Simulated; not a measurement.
**Single-point calculation, with input and output: Eu4S (part 1 of 3)**

Eu4S (slab, 5 atoms in the cell), computed with DFT, PBE, plane waves, PAW, spin-polarised.

Figures and captions count atoms from 1; the log counts them from 0 in places.

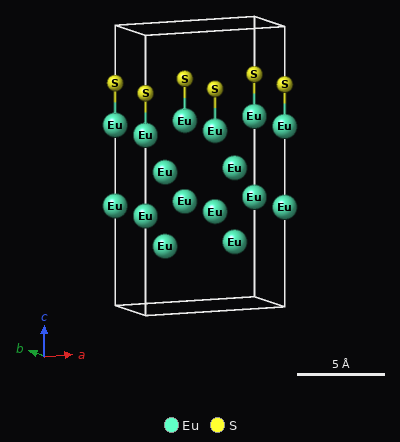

The structure (ball-and-stick view of the 2 × 1 repeat of the cell, with the vacuum cut short, seen slightly off an axis).

### Input file
```yaml
crystal:
  lattice:
    - [4.3850323288, 0.0, 0.0]
    - [0.0, 4.3850323288, 0.0]
    - [0.0, 0.0, 25.5775484932]
  atoms:
    - { symbol: Eu, position: [0.5, 0.5, 0.332322701], spin: -1.0 }
    - { symbol: Eu, position: [0.0, 0.0, 0.4180430414], spin: 4.0 }
    - { symbol: Eu, position: [0.5, 0.5, 0.5012117488], spin: -4.0 }
    - { symbol: Eu, position: [0.0, 0.0, 0.602474187], spin: 2.0 }
    - { symbol: S, position: [0.0, 0.0, 0.6982241442], spin: 4.0 }
basis:
  ecutwfc: 420
kpoints:
  mp_grid: { grid: [7, 7, 1] }
hamiltonian:
  xc: pbe
scf:
  occupations: { method: gaussian, width: 0.1 }
  lower_state_search: "off"
  n_extra_bands: 32
output:
  forces: true
  eigenvalues: true
magnetization:
  spin_polarized: true
efield:
  axis: 3
  dipole_correction: true
  ramp_width: 0.04
```

Hardware: 4 threads of Arm Neoverse V1, 24 GiB of memory available, shared host.

Launch command:
```bash
dft run input.yaml --threads 4 --pin off --max-ram 10240MiB --backend cpu --events-out ev --progress --plain --runs-dir out
```

### Log
```
scf.n_extra_bands = 32 over 37 filled bands (N_el = 74.0): the run solves 69 bands
Engine: dft, aarch64-unknown-linux-gnu
Pseudopotentials: kind: paw
Pseudopotential: Eu, paw, valence charge 17, recommended cutoff 420 eV (normal), Eu.paw
Pseudopotential: S, paw, valence charge 6, recommended cutoff 420 eV (normal), S.paw
Functional definition: PBE
  parameter kappa = 0.804
  parameter beta = 0.06672455060314922
  exchange = pbe_x(kappa = kappa, mu = beta*pi^2/3)
  correlation = pbe_c(beta = beta)
Crystal: 5 atoms, lattice volume = 491.818 Å³
Basis set: ecut = 420 eV, 9661 PW (Γ), exchange–correlation on 60×60×360 points (8 copies of the dense FFT grid, shifted against one another)
Bands: 69, of which v1, the nominal top of the filled ones, is band 37 counted from 1 (36 counted from 0)
Symmetry: 8 space group operations
k-points: 10 of 49
Non-local potential: Eu, projectors of the file, l = 0: 3, l = 1: 2, l = 2: 2, l = 3: 3
Non-local potential: S, projectors of the file, l = 0: 2, l = 1: 2, l = 2: 2
PAW form: soft (Blöchl's): semilocal exchange-correlation on the pseudo side does not see the compensation charge
PAW one-centre angular grid: Eu, 590 points (default); XC on 64 Gauss nodes
PAW one-centre angular grid: S, 110 points (default); XC on 64 Gauss nodes
Initial density: superposition of atomic densities (neutral atoms: chi_scale 0, normalization atom)
Starting moments: Σ|m| = 15 μB on 5 of 5 sites
Initial wavefunctions: pseudopotential atomic-orbital guess
Functional: x = pbe(κ = 0.804, μ = 0.2195149727645171), c = pbe(β = 0.06672455060314922)
```

Timing: the run behind this (5 atoms in its input) took 51 s (wall time) on 4 threads of Arm Neoverse V1. The machine was shared, so the time is rough. The program was a development build.
